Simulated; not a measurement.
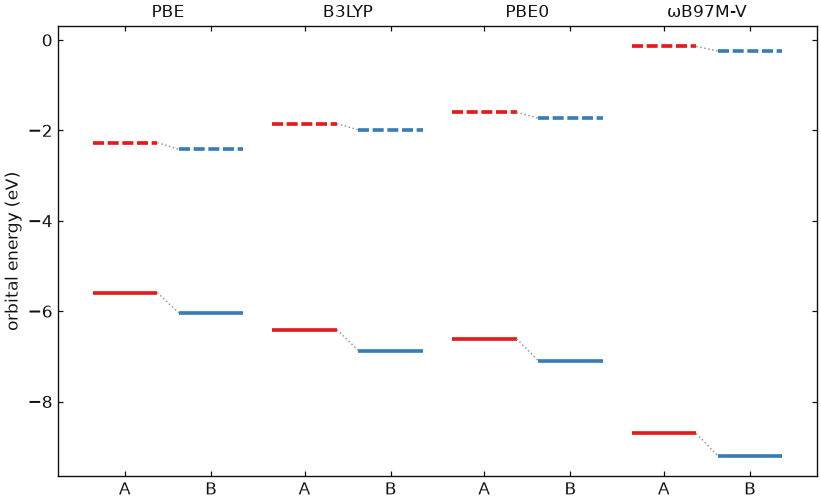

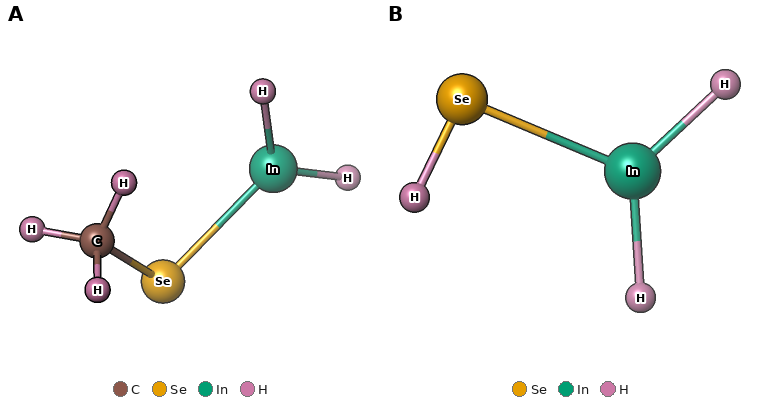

One change: A, CH₅InSe (SMILES C[Se][InH2]), becomes B, InH₃Se (SMILES [SeH][InH2]). CH₃ on Se is replaced by H. HOMO (solid) and LUMO (dashed) computed in def2-TZVPP at PBE0-D4/def2-TZVP geometries, both minima by their frequencies, gas phase.

### What does the change do to HOMO and LUMO?

PBE: the HOMO falls by 0.45 eV, the LUMO falls by 0.15 eV, and the separation goes from 3.31 to 3.62 eV. B3LYP: the HOMO falls by 0.46 eV, the LUMO falls by 0.14 eV, and the separation goes from 4.56 to 4.88 eV. PBE0: the HOMO falls by 0.48 eV, the LUMO falls by 0.13 eV, and the separation goes from 5.01 to 5.36 eV. ωB97M-V: the HOMO falls by 0.49 eV, the LUMO falls by 0.10 eV, and the separation goes from 8.56 to 8.96 eV.

### Do the functionals agree on the effect?

They agree on the direction for both levels; the HOMO shift lies between −0.49 and −0.45 eV and the LUMO shift between −0.15 and −0.10 eV, while the separations themselves differ by up to 5.3 eV between functionals.

Caveats: core potentials past krypton; spin-orbit coupling is left out, and with In it can shift these values.
